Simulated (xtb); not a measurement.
# C3H4FN (SMILES N=C=CCF), step by step

Aim: an optimisation with harmonic vibrations (singlet C3H4FN, GFN2-xTB), then an optimisation with harmonic vibrations (singlet CHNO, GFN2-xTB), then an optimisation with harmonic vibrations (singlet C4H5FN2O, GFN2-xTB) of C3H4FN and its partners. 

The results are computed with xtb 6.7.1.

### 1 The system as given

The species is C3H4FN (9 atoms), meant as a singlet with charge 0. As SMILES, `N=C=CCF`. The coordinates come from a GFN2-xTB relaxation. This is one conformer, not always the lowest. The run starts from this shape.

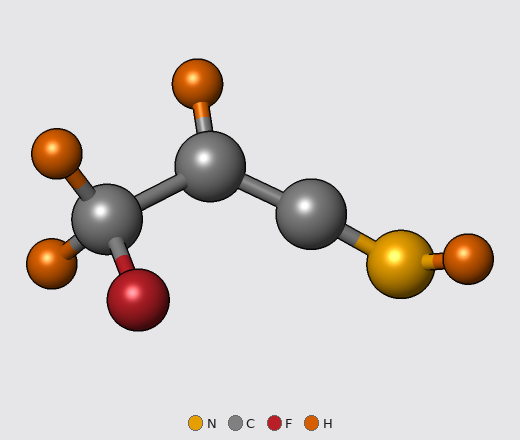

The structure, seen from a chosen angle (nitrogen amber, carbon grey, fluorine red, hydrogen orange).

### 2 An optimisation with harmonic vibrations at GFN2-xTB (run 1)

File mol.xyz:

```xyz
9

N      0.503850     2.092290    -0.813670
C      0.457840     0.905290    -0.585160
C      0.528810    -0.331700    -0.191880
C     -0.452270    -0.967790     0.749930
F     -1.641560    -0.282370     0.780540
H      0.036860     2.515810    -1.603410
H      1.327300    -0.959920    -0.550450
H     -0.686030    -1.991090     0.432050
H     -0.074790    -0.980510     1.782040
```

On the command line:

```sh
$ xtb mol.xyz --gfn 2 --ohess tight --chrg 0 > xtb.out 2> xtb.err
```

What it wrote:

```text
* xtb version 6.7.1
[...]
          :  # basis functions                  24          :
[...]
          :  # electrons                        28          :
[...]
          :  Hamiltonian                  GFN2-xTB          :
[...]
          :  net charge                          0          :
          :  unpaired electrons                  0          :
[...]
   *** convergence criteria satisfied after 11 iterations ***
[...]
   *** GEOMETRY OPTIMIZATION CONVERGED AFTER 42 ITERATIONS ***
[...]
   *** convergence criteria satisfied after 3 iterations ***
[...]
         ::                     SUMMARY                     ::
         :::::::::::::::::::::::::::::::::::::::::::::::::::::
         :: total energy             -16.049285058736 Eh    ::
         :: gradient norm              0.000290192904 Eh/a0 ::
         :: HOMO-LUMO gap              3.832598920353 eV    ::
         ::.................................................::
         :: SCC energy               -16.267414253413 Eh    ::
         :: -> isotropic ES            0.022146505837 Eh    ::
         :: -> anisotropic ES          0.000776075467 Eh    ::
         :: -> anisotropic XC          0.008347154124 Eh    ::
         :: -> dispersion             -0.003847096809 Eh    ::
         :: repulsion energy           0.218129194677 Eh    ::
         :: add. restraining           0.000000000000 Eh    ::
         :: total charge              -0.000000000000 e     ::
         :::::::::::::::::::::::::::::::::::::::::::::::::::::
[...]
          | TOTAL ENERGY              -16.049285058736 Eh   |
          | TOTAL ENTHALPY            -15.979195712561 Eh   |
          | TOTAL FREE ENERGY         -16.014656295712 Eh   |
          | GRADIENT NORM               0.000290181730 Eh/α |
[...]
```

Standard error:

```text
normal termination of xtb
```

Run time: 0.41 s. Hardware: 1 thread of Intel Xeon Platinum 8259CL at 2.50GHz (Skylake/Cascade Lake), shared host.

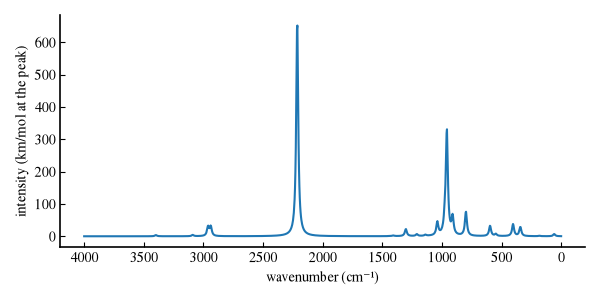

Harmonic infrared spectrum, unscaled, lines broadened by 10 cm⁻¹.

### 3 CHNO: an optimisation with harmonic vibrations at GFN2-xTB (run 2)

File input.xyz:

```xyz
4
CHNO
N      0.505000    -0.390800    -0.422600
C     -0.462300     0.160800     0.046400
O     -1.461800     0.645200     0.383400
H      1.419000    -0.415200    -0.007200
```

On the command line:

```sh
$ xtb input.xyz --ohess tight --uhf 0 > xtb.out 2> xtb.err
```

What it wrote:

```text
* xtb version 6.7.1
[...]
          :  # basis functions                  13          :
[...]
          :  # electrons                        16          :
[...]
          :  Hamiltonian                  GFN2-xTB          :
[...]
          :  net charge                          0          :
          :  unpaired electrons                  0          :
[...]
   *** convergence criteria satisfied after 9 iterations ***
[...]
   *** GEOMETRY OPTIMIZATION CONVERGED AFTER 10 ITERATIONS ***
[...]
   *** convergence criteria satisfied after 3 iterations ***
[...]
         ::                     SUMMARY                     ::
         :::::::::::::::::::::::::::::::::::::::::::::::::::::
         :: total energy              -9.638722895990 Eh    ::
         :: gradient norm              0.000247741662 Eh/a0 ::
         :: HOMO-LUMO gap              6.525018171767 eV    ::
         ::.................................................::
         :: SCC energy                -9.790816065093 Eh    ::
         :: -> isotropic ES            0.025189457527 Eh    ::
         :: -> anisotropic ES          0.003112317254 Eh    ::
         :: -> anisotropic XC          0.006311014955 Eh    ::
         :: -> dispersion             -0.001004869215 Eh    ::
         :: repulsion energy           0.152093169103 Eh    ::
         :: add. restraining           0.000000000000 Eh    ::
         :: total charge              -0.000000000000 e     ::
         :::::::::::::::::::::::::::::::::::::::::::::::::::::
[...]
          | TOTAL ENERGY               -9.638722895990 Eh   |
          | TOTAL ENTHALPY             -9.613198363038 Eh   |
          | TOTAL FREE ENERGY          -9.640239029060 Eh   |
          | GRADIENT NORM               0.000247570624 Eh/α |
[...]
```

Standard error:

```text
normal termination of xtb
```

It also wrote vibspectrum:

```text
$vibrational spectrum
#  mode     symmetry     wave number   IR intensity    selection rules
#                         cm**(-1)      (km*mol⁻¹)        IR
     1                      -0.00         0.00000          -
     2                      -0.00         0.00000          -
     3                      -0.00         0.00000          -
     4                       0.00         0.00000          -
     5                       0.00         0.00000          -
     6                       0.00         0.00000          -
     7        a            528.13        22.88672         YES
     8        a            553.61         3.02871         YES
     9        a            685.74       262.67604         YES
    10        a           1404.78         5.61339         YES
    11        a           2510.78       968.01002         YES
    12        a           3635.99        91.18337         YES
$end
```

It also wrote xtbopt.xyz:

```text
4
 energy: -9.638722895990 gnorm: 0.000247741662 xtb: 6.7.1
N            0.50637611493679       -0.35007846668844       -0.35071340571649
C           -0.46266819752145        0.18493394388473        0.08810875521547
O           -1.49759199895572        0.62986643700076        0.33837087645228
H            1.45378408154037       -0.46472191367346       -0.07576622560220
```

Wall time 0.079 s (1 thread of Intel Xeon Platinum 8259CL at 2.50GHz (Skylake/Cascade Lake), shared host).

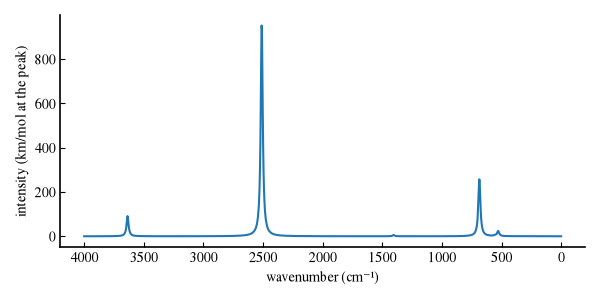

Harmonic infrared spectrum, unscaled, lines broadened by 10 cm⁻¹.

### 4 C4H5FN2O: an optimisation with harmonic vibrations at GFN2-xTB (run 3)

File xcontrol:

```
$chrg 0
$spin 0
$end
```

File geom.xyz:

```xyz
13

N      0.503850     2.092290    -0.813670
C      0.457840     0.905290    -0.585160
C      0.528810    -0.331700    -0.191880
C     -0.452270    -0.967790     0.749930
F     -1.641560    -0.282370     0.780540
H      0.036860     2.515810    -1.603410
H      1.327300    -0.959920    -0.550450
H     -0.686030    -1.991090     0.432050
H     -0.074790    -0.980510     1.782040
N      3.033960     0.938640    -3.126070
C      3.564340    -0.029180    -3.617910
O      4.191020    -0.880640    -4.096980
H      2.075650     0.989150    -2.830050
```

On the command line:

```sh
$ xtb geom.xyz --gfn 2 --ohess tight -I xcontrol > geom.out 2> xtb.err
```

What it wrote:

```text
* xtb version 6.7.1
[...]
          :  # basis functions                  37          :
[...]
          :  # electrons                        44          :
[...]
          :  Hamiltonian                  GFN2-xTB          :
[...]
          :  net charge                          0          :
          :  unpaired electrons                  0          :
[...]
   *** convergence criteria satisfied after 11 iterations ***
[...]
   *** GEOMETRY OPTIMIZATION CONVERGED AFTER 83 ITERATIONS ***
[...]
   *** convergence criteria satisfied after 3 iterations ***
[...]
         ::                     SUMMARY                     ::
         :::::::::::::::::::::::::::::::::::::::::::::::::::::
         :: total energy             -25.695535520552 Eh    ::
         :: gradient norm              0.000468969265 Eh/a0 ::
         :: HOMO-LUMO gap              3.846627245261 eV    ::
         ::.................................................::
         :: SCC energy               -26.061821678458 Eh    ::
         :: -> isotropic ES            0.049036009546 Eh    ::
         :: -> anisotropic ES          0.000620892443 Eh    ::
         :: -> anisotropic XC          0.014000632284 Eh    ::
         :: -> dispersion             -0.006226270868 Eh    ::
         :: repulsion energy           0.366286157906 Eh    ::
         :: add. restraining           0.000000000000 Eh    ::
         :: total charge              -0.000000000000 e     ::
         :::::::::::::::::::::::::::::::::::::::::::::::::::::
[...]
          | TOTAL ENERGY              -25.695535520553 Eh   |
          | TOTAL ENTHALPY            -25.598008823568 Eh   |
          | TOTAL FREE ENERGY         -25.646473837451 Eh   |
          | GRADIENT NORM               0.000468979739 Eh/α |
[...]
```

Standard error:

```text
normal termination of xtb
```

Run time: 2 s. Hardware: 1 thread of Intel Xeon Platinum 8259CL at 2.50GHz (Skylake/Cascade Lake), shared host.

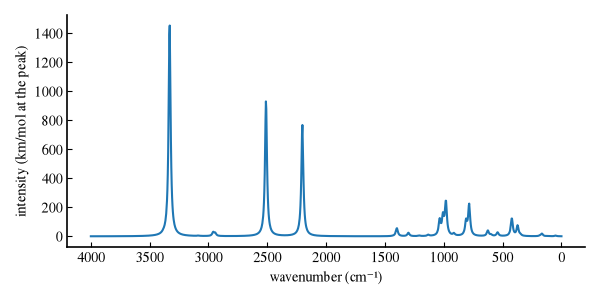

Harmonic infrared spectrum, unscaled, lines broadened by 10 cm⁻¹.

### 5 Outcome

```
                                       quantity          value
       run 1, GFN2-xTB: total energy at the end   -16.04929 Eh
                 run 1, GFN2-xTB: dipole moment         1.37 D
                   run 1, GFN2-xTB: HOMO energy      -10.44 eV
                   run 1, GFN2-xTB: LUMO energy       -6.60 eV
                 run 1, GFN2-xTB: HOMO–LUMO gap        3.83 eV
             run 1, GFN2-xTB: dispersion energy  -10.10 kJ/mol
run 1, GFN2-xTB: mean polarisability (D4 model)     44.4 bohr³
    run 1, GFN2-xTB: lowest harmonic wavenumber        58 cm⁻¹
   run 1, GFN2-xTB: highest harmonic wavenumber      3398 cm⁻¹
             run 1, GFN2-xTB: zero-point energy   166.9 kJ/mol
                  CHNO: total energy at the end    -9.63872 Eh
                            CHNO: dipole moment         2.55 D
                              CHNO: HOMO energy      -12.26 eV
                              CHNO: LUMO energy       -5.73 eV
                            CHNO: HOMO–LUMO gap        6.52 eV
                        CHNO: dispersion energy   -2.64 kJ/mol
           CHNO: mean polarisability (D4 model)     23.2 bohr³
               CHNO: lowest harmonic wavenumber       528 cm⁻¹
              CHNO: highest harmonic wavenumber      3636 cm⁻¹
                        CHNO: zero-point energy    55.7 kJ/mol
              C4H5FN2O: total energy at the end   -25.69554 Eh
                        C4H5FN2O: dipole moment         2.84 D
                          C4H5FN2O: HOMO energy      -11.10 eV
                          C4H5FN2O: LUMO energy       -7.26 eV
                        C4H5FN2O: HOMO–LUMO gap        3.85 eV
                    C4H5FN2O: dispersion energy  -16.35 kJ/mol
```

What this shows: All 21 modes (run 1, GFN2-xTB) are real, so the shape is a minimum at this level. Mulliken charges (run 1, GFN2-xTB) run from -0.26 on F5 to +0.19 on H6. All 6 modes (CHNO) are real, so the shape is a minimum at this level. Mulliken charges (CHNO) run from -0.29 on N1 to +0.33 on C2. All 33 modes (C4H5FN2O) are real, though the softest (14 cm⁻¹) is within numerical noise.
